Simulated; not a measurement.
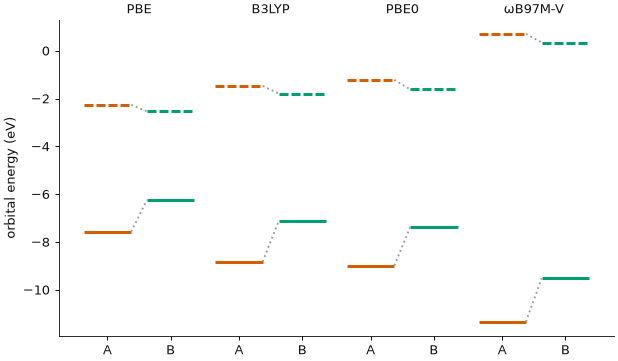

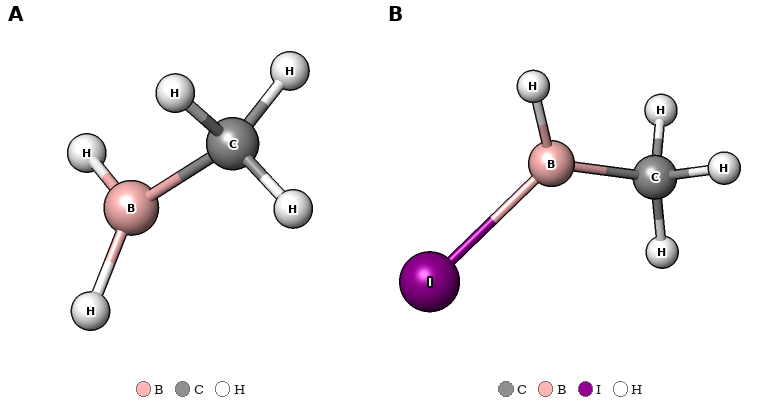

One change: A, CH₅B (SMILES BC), becomes B, CH₄BI (SMILES CBI). H on B is replaced by I. HOMO (solid) and LUMO (dashed) computed in def2-TZVPP at PBE0-D4/def2-TZVP geometries, both minima by their frequencies, gas phase. Empty levels above zero depend strongly on the basis.

What does the change do to HOMO and LUMO?

PBE: the HOMO rises by 1.33 eV, the LUMO falls by 0.28 eV, and the separation goes from 5.31 to 3.71 eV. B3LYP: the HOMO rises by 1.69 eV, the LUMO falls by 0.32 eV, and the separation goes from 7.35 to 5.34 eV. PBE0: the HOMO rises by 1.61 eV, the LUMO falls by 0.40 eV, and the separation goes from 7.77 to 5.76 eV. ωB97M-V: the HOMO rises by 1.81 eV, the LUMO falls by 0.36 eV, and the separation goes from 12.04 to 9.86 eV.

Do the functionals agree on the effect?

They agree on the direction for both levels; the HOMO shift lies between 1.33 and 1.81 eV and the LUMO shift between −0.40 and −0.28 eV, while the separations themselves differ by up to 6.7 eV between functionals.

Note: core potentials past krypton; spin-orbit coupling is left out, and with I it can shift these values.
